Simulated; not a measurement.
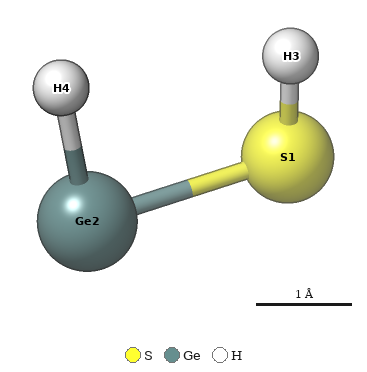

The structure as given in the input (ball-and-stick view, seen at a tilt; atoms are numbered from 1 in the order of the input). Sticks mark near contacts. Bond lengths as drawn: Ge–H 1.69 Å, Ge–S 2.29 Å and H–S 1.32 Å.

**Single-point calculation of GeH$_{2}$S**

- system: GeH$_{2}$S
- method: B3LYP/def2-SVPD, RKS, dispersion D4

Output:
```
Functional definition: B3LYP
  name "B3LYP"
  parameter a0 = 0.2
  parameter ax = 0.72
  parameter ac = 0.81
  exchange = (1 - a0 - ax)*slater_x + ax*b88_x + a0*exact_x
  correlation = (1 - ac)*vwn_rpa_c + ac*lyp_c
776 factors; integrals over basis functions are off by at most 7.9e-4 eV
mean field evaluation 1: about -67376.3693 eV, gradient 2.1e1 eV
mean field evaluation 2: about -67372.7903 eV, gradient 3.9e1 eV
mean field evaluation 4: about -67377.5752 eV, gradient 1.4e0 eV
mean field evaluation 8: about -67377.5834 eV, gradient 1.4e-2 eV
mean field -67377.58338184 eV, -2476.0805191162 hartree, gradient 6.6e-5 eV, S^2 0.000000; 0 other end points of the search recorded, 0 dependent functions left out
reference -67377.58359884 eV, -2476.0805270908 hartree; 25, 25 occupied and 56, 56 virtual orbitals, 776 factors
Total energy: -67377.70958434 eV, -2476.0851569728 hartree
```

This output came from the following input.

The input:
```yaml
crystal:
  periodic: [false, false, false]
  atoms:
    - symbol: S
      position_ang: [1.485960, -0.930110, -0.598520]
    - symbol: Ge
      position_ang: [1.007040, 0.559030, 1.071540]
    - symbol: H
      position_ang: [1.280670, -0.101290, -1.600800]
    - symbol: H
      position_ang: [0.481390, 1.725780, -0.035750]
basis:
  gaussian:
    orbitals: def2-SVPD
hamiltonian:
  xc: {name: B3LYP}
  dispersion: d4
```

Run as:
```bash
dft run molecule.yaml --threads 1 --pin off --max-ram 2610MiB --events-out events.jsonl --progress --plain --runs-dir runs
```

Summary:

```json
{"quantity": "outcome", "value": "converged"}
{"quantity": "total energy", "value": "−2476.085157 hartree"}
{"quantity": "SCF energy", "value": "−2476.080527 hartree"}
{"quantity": "dispersion energy", "value": "−0.004630 hartree"}
{"quantity": "basis functions", "value": "81"}
{"quantity": "SCF solution under orbital rotations", "value": "stable"}
{"quantity": "hardware", "value": "1 thread of Intel Xeon @ 2.50GHz (Skylake/Cascade Lake), 189 GiB of memory available, shared host"}
{"quantity": "wall time", "value": "3.9 s"}
{"quantity": "peak memory", "value": "0.15 GiB"}
```
